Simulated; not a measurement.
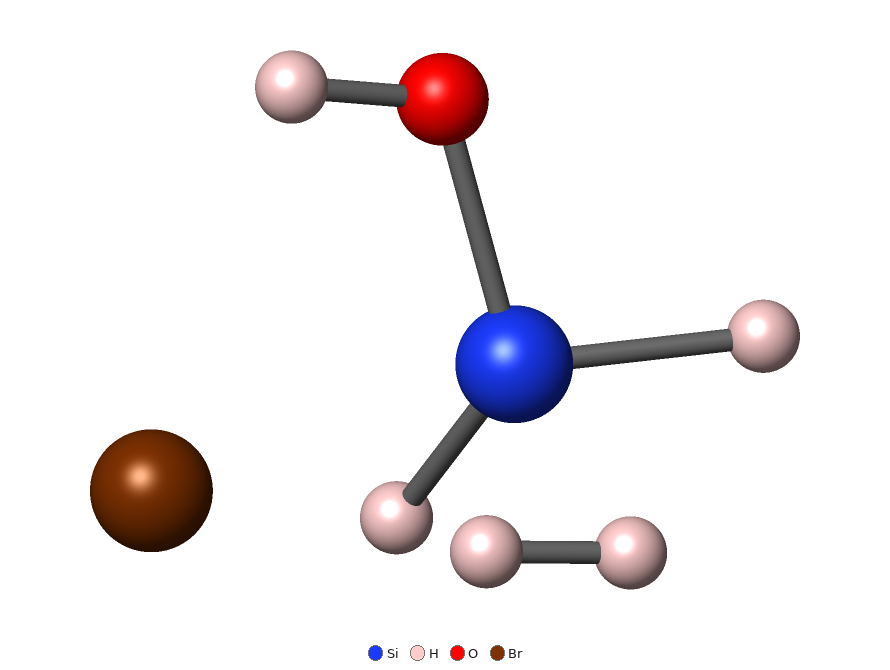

Sticks follow a distance rule. Harmonic vibrations computed with RKS PBE0-D4/def2-TZVP at a stationary point of the same level.

How many imaginary frequencies does it have?

Answer. A first-order saddle point: one imaginary frequency, 601i cm⁻¹.

How many vibrational modes are there, and where do they lie?

Answer. 18 modes: 601i, 217, 236, 322, 540, 625, 677, 828, 908, 923, 976, 1008, 1061, 1467, 2231, 2311, 2677, 3804 cm⁻¹.

Time and hardware: the PBE0-D4/def2-TZVP vibrational analysis behind this (8 atoms in its input) took 69 s on 4 threads of Arm Neoverse V2. The host was shared with other jobs. The program was a development build.
